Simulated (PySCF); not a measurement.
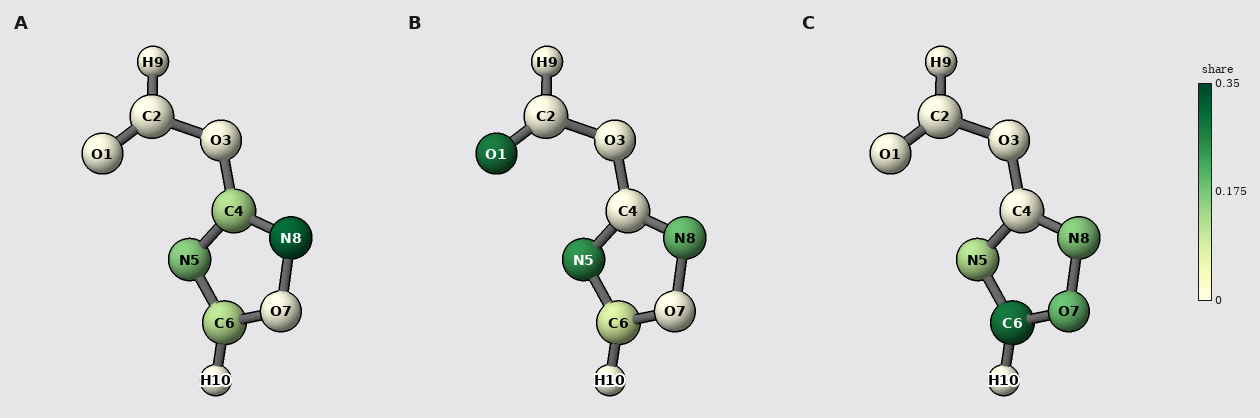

Each panel colours the atoms by their Löwdin share in one orbital (up to four of the largest shares; other atoms are shown as zero). Geometry: a distorted geometry made from a computed GFN2-xTB structure, not a minimum. Method: B3LYP/def2-SVPD (PySCF 2.14.0).

The panels show the HOMO−1, HOMO, LUMO, in some order. Which is which?

A: HOMO−1, −8.61 eV; N8 0.30, N5 0.16, C4 0.13, C6 0.12
B: HOMO, −8.43 eV; O1 0.28, N5 0.24, N8 0.19, C6 0.09
C: LUMO, −1.84 eV; C6 0.28, O7 0.18, N8 0.16, N5 0.12

Time and hardware: the TDDFT B3LYP/def2-SVPD run behind this (10 atoms in its input) took 20 s on one thread (processor not recorded).
